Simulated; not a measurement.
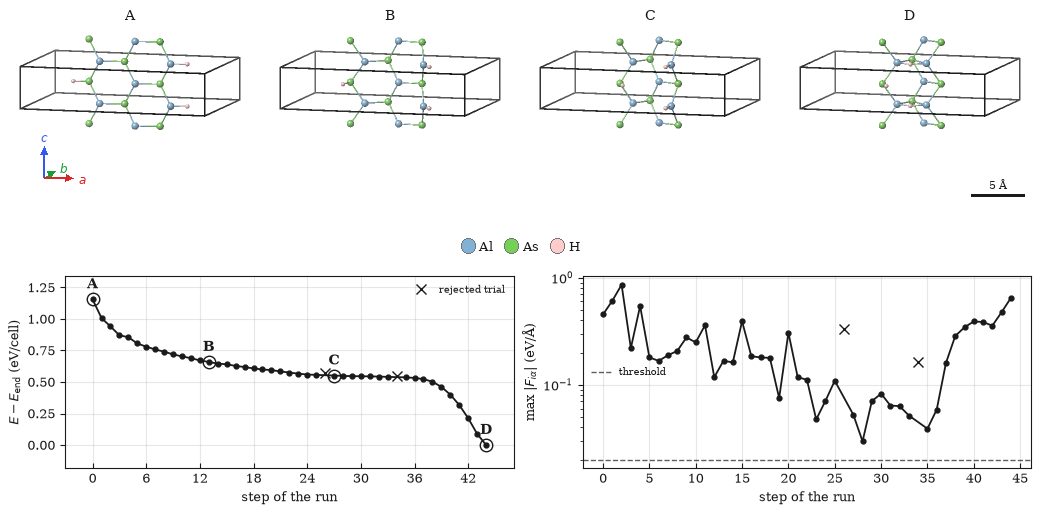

Frames of a relaxation of a wire of composition Al$_{3}$As$_{3}$H$_{2}$, marked on the history of the run. The picture is a ball-and-stick view of the cell of the calculation, with the vacuum cut short, seen slightly off an axis.

Case: zigzag ribbon, 3 formula units a period, edges capped with H, edge spins opposed.

The calculation used DFT PBE, scalar-relativistic, plane waves, PAW.

The input:
```yaml
crystal:
  lattice:
    - [20.3, 0.0, 0.0]
    - [0.0, 9.7, 0.0]
    - [0.0, 0.0, 4.0582610861]
  atoms:
    - { symbol: Al, position: [0.3537873772, 0.4774173636, 1.0] }
    - { symbol: Al, position: [0.5269182735, 0.4774173636, 0.5] }
    - { symbol: Al, position: [0.7000491699, 0.4774173636, 0.0], spin: -1.0 }
    - { symbol: As, position: [0.2960770784, 0.5225826364, 0.5], spin: 1.0 }
    - { symbol: As, position: [0.4692079747, 0.5225826364, 0.0] }
    - { symbol: As, position: [0.6423388711, 0.5225826364, 0.5] }
    - { symbol: H, position: [0.7775242047, 0.5077341455, 0.0] }
    - { symbol: H, position: [0.2224757953, 0.4937816936, 0.5] }
basis:
  ecutwfc: 420
kpoints:
  mp_grid: { grid: [1, 1, 13] }
hamiltonian:
  xc: pbe
scf:
  occupations: { method: gaussian, width: 0.05 }
output:
  forces: true
  stress: true
  eigenvalues: true
  populations: true
  write_density: true
  write_potential: true
  elf: true
  volumetric_format: npy
magnetization:
  spin_polarized: true
relax:
  adjacent_minimum: "off"
  f_tol: 0.02
  max_steps: 45
  cell: { fix: [a, b, alpha, beta, gamma], stress_tol: 0.03 }
```

Launched with:
```bash
dft run input.yaml --threads 4 --pin off --max-ram 11264MiB --backend cpu --events-out ev --progress --plain --runs-dir out
```

What happens along the run?

Answer. The relaxation stopped without meeting its thresholds, so the last structure isn't shown to be converged. It used up its limit of 45 steps. H7 moves most relative to the layer's centre: 5.44 Å. Largest moves by element: H 5.44 Å, Al 2.46 Å, As 2.05 Å. Along the periodic axis the drawn cell goes c 4.058 → 3.989 Å (−1.7 %). Near-neighbour distances that change, for instance: Al1–H7 8.607 → 1.720 Å, Al3–As5 4.707 → 3.020 Å, Al1–As5 2.384 → 2.537 Å, Al1–As4 2.384 → 2.467 Å. New bonds form, among them: Al1–H7 (8.61 → 1.72 Å). Bond angles that change, for instance: Al2–As6–Al3 116.7° → 71.0°, Al1–As4–H8 116.7° → 90.3°, Al1–As5–Al2 116.7° → 90.8°. Over 42 accepted moves (44 points after the start) the energy falls by 1.155 eV per cell of the calculation. The largest force component goes from 0.45 to 0.65 eV/Å. The line search rejected the trial steps at points 26, 34 of the run. The program noted that the starting moments weren't kept. From step 0 to 13: H7 moves most (2.21 Å), energy −0.497 eV per cell of the calculation. From step 13 to 27: H7 moves most (2.24 Å), energy −0.108 eV per cell of the calculation. From step 27 to 44: H7 moves most (2.23 Å), energy −0.551 eV per cell of the calculation.

| step | E − E(0), meV/atom | largest force component, eV/Å | note |
| --- | --- | --- | --- |
| 0 | 0.00 | 0.4542 |  |
| 1 | -18.55 | 0.6092 |  |
| 2 | -26.86 | 0.8594 |  |
| 3 | -35.62 | 0.2201 |  |
| 4 | -37.53 | 0.5441 |  |
| 5 | -43.77 | 0.1805 |  |
| 6 | -46.92 | 0.1669 |  |
| 7 | -49.71 | 0.1888 |  |
| 8 | -51.89 | 0.2068 |  |
| 9 | -54.55 | 0.2768 |  |
| 10 | -56.58 | 0.2488 |  |
| 12 | -60.54 | 0.1178 |  |
| 14 | -63.70 | 0.1617 |  |
| 15 | -64.42 | 0.3922 |  |
| 17 | -67.12 | 0.1800 |  |
| 19 | -69.54 | 0.0751 |  |
| 21 | -71.48 | 0.1179 |  |
| 23 | -73.66 | 0.0475 |  |
| 24 | -74.54 | 0.0709 |  |
| 26 | -73.32 | 0.3303 | rejected |
| 28 | -75.91 | 0.0296 |  |
| 30 | -76.25 | 0.0826 |  |
| 31 | -76.39 | 0.0640 |  |
| 33 | -76.89 | 0.0516 |  |
| 35 | -77.36 | 0.0389 |  |
| 37 | -79.07 | 0.1602 |  |
| 39 | -86.77 | 0.3443 |  |
| 40 | -94.48 | 0.3906 |  |
| 42 | -117.88 | 0.3563 |  |
| 44 | -144.44 | 0.6469 |  |

The PBE cell relaxation behind this (8 atoms in its input) lasted 15 min of wall time on 4 threads of Arm Neoverse V2, with a peak memory of 1.6 GiB. The host was shared, and the program was a development build.
